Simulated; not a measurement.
## CH5B4 (charge −2): single-point calculation

System: CH5B4, charge −2, multiplicity 2.
Method: UKS RPBE/def2-TZVPPP.

The geometry comes from this level: B3LYP-D4/def2-SVPD.

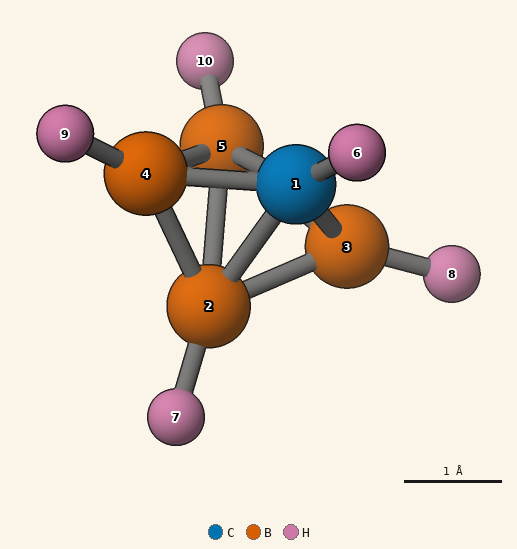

Figure 1. The input geometry (ball-and-stick view, seen at a tilt; atoms are numbered from 1 in the order of the input).

### What the run reported

```json
{"quantity": "outcome", "value": "refused by the program"}
{"quantity": "hardware", "value": "4 threads of Intel Xeon, 63 GiB of memory available, shared host"}
```

The input was spoiled on purpose: basis. The program refused the input: “[file] can't be read: No such file or directory (os error 2)”

### Input
```yaml
crystal:
  periodic: [false, false, false]
  atoms:
    - {symbol: C, position_ang: [0.102587, 0.550406, 0.667134]}
    - {symbol: B, position_ang: [0.649572, -0.848073, -0.155436]}
    - {symbol: B, position_ang: [0.772115, 0.713987, -0.729538]}
    - {symbol: B, position_ang: [-0.776383, -0.736061, 0.703116]}
    - {symbol: B, position_ang: [-0.786072, 0.116674, -0.730646]}
    - {symbol: H, position_ang: [0.230498, 1.241392, 1.506856]}
    - {symbol: H, position_ang: [1.479583, -1.719211, -0.142109]}
    - {symbol: H, position_ang: [1.511638, 1.518593, -1.225742]}
    - {symbol: H, position_ang: [-1.464958, -1.267767, 1.529988]}
    - {symbol: H, position_ang: [-1.718571, 0.430061, -1.423612]}
basis:
  gaussian: {orbitals: def2-TZVPPP, fitting: {mean_field: def2-universal-jkfit}}
total_charge: -2
magnetization: {spin_polarized: true, initial_magnetization: 1}
hamiltonian: {xc: {name: RPBE}}
```

Run as:
```bash
dft run in.yaml --threads 4 --pin off --events-out ev --progress --plain --max-ram 3916MiB
```

### Log
```
Error: [file] can't be read: No such file or directory (os error 2)
```

Run time: the run behind this (10 atoms in its input) lasted 0.05 s of wall time on 4 threads of Intel Xeon Platinum 8488C. The machine was shared, so the time is rough. The program was a development build.
